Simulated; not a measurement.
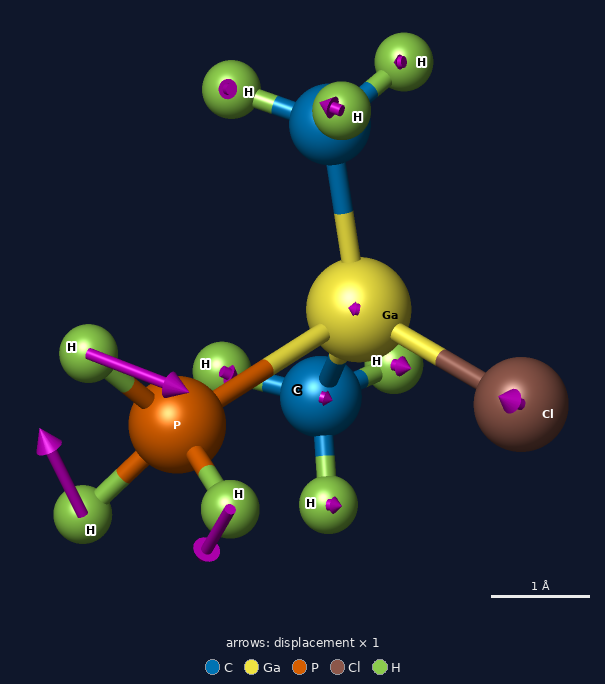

This is a relaxation of C2H9ClGaP. The starting structure is drawn; purple arrows show the displacements, at their true length. The two geometries are superimposed by the best rigid fit.

The picture is a ball-and-stick view, seen from a free direction.

The start comes from PBE-D4/def2-SVP.

Method: RKS PBE0-D4/def2-TZVP.

The input:
```yaml
crystal:
  periodic: [false, false, false]
  atoms:
    - {symbol: C, position_ang: [-1.822284, 0.987425, 0.313029]}
    - {symbol: Ga, position_ang: [0.065478, 0.725689, -0.226961]}
    - {symbol: C, position_ang: [1.700136, 0.877583, 0.880746]}
    - {symbol: P, position_ang: [0.034814, -1.906143, -0.638293]}
    - {symbol: Cl, position_ang: [0.425613, 1.142858, -2.385607]}
    - {symbol: H, position_ang: [-2.053020, 0.466421, 1.264572]}
    - {symbol: H, position_ang: [-2.013262, 2.070718, 0.460999]}
    - {symbol: H, position_ang: [-2.513558, 0.627815, -0.474481]}
    - {symbol: H, position_ang: [2.580171, 0.468830, 0.346334]}
    - {symbol: H, position_ang: [1.588931, 0.352710, 1.851329]}
    - {symbol: H, position_ang: [1.900369, 1.948316, 1.092066]}
    - {symbol: H, position_ang: [-1.120705, -2.713788, -0.377267]}
    - {symbol: H, position_ang: [0.998796, -2.802072, -0.070850]}
    - {symbol: H, position_ang: [0.215421, -2.275562, -2.007014]}
basis:
  gaussian: {orbitals: def2-TZVP}
hamiltonian: {xc: pbe0, dispersion: d4}
relax: {f_tol: 0.005, max_steps: 150}
```

Launched with:
```bash
dft run in.yaml --threads 4 --pin off --events-out ev --progress --plain --max-ram 11315MiB
```

**Which element moves most?**

Hydrogen: up to 1.22 Å, against 0.34 Å for chlorine.

**What happened in the run?**

After 21 accepted moves (25 points after the start) the energy has fallen by 8.86 kJ/mol. The largest force component goes from 0.62 to 0.0019 eV/Å. The line search rejected the trial steps at points 7, 18, 19, 23 of the run, counted from 0. The forces were under the threshold at step 5 (counted from 0), but the run went on from there. The atom that moves furthest after the best rigid fit is H13 (1.22 Å). Largest moves by element: H 1.22 Å, Cl 0.34 Å, C 0.17 Å, Ga 0.11 Å, P 0.01 Å. Among the contacts that change: Ga2–P4 2.664 → 2.587 Å, P4–H12 1.434 → 1.414 Å, C1–H6 1.109 → 1.092 Å, C1–Ga2 1.981 → 1.969 Å. Among the angles between lasting bonds that change: Ga2–P4–H13 123.3° → 113.0°, Ga2–P4–H12 122.5° → 130.2°, P4–Ga2–Cl5 92.1° → 85.8°. Among other motions, groups turn about Ga2–P4 by about 60°. Cost: 3.1 min on 4 threads of Arm Neoverse V2 (shared host).
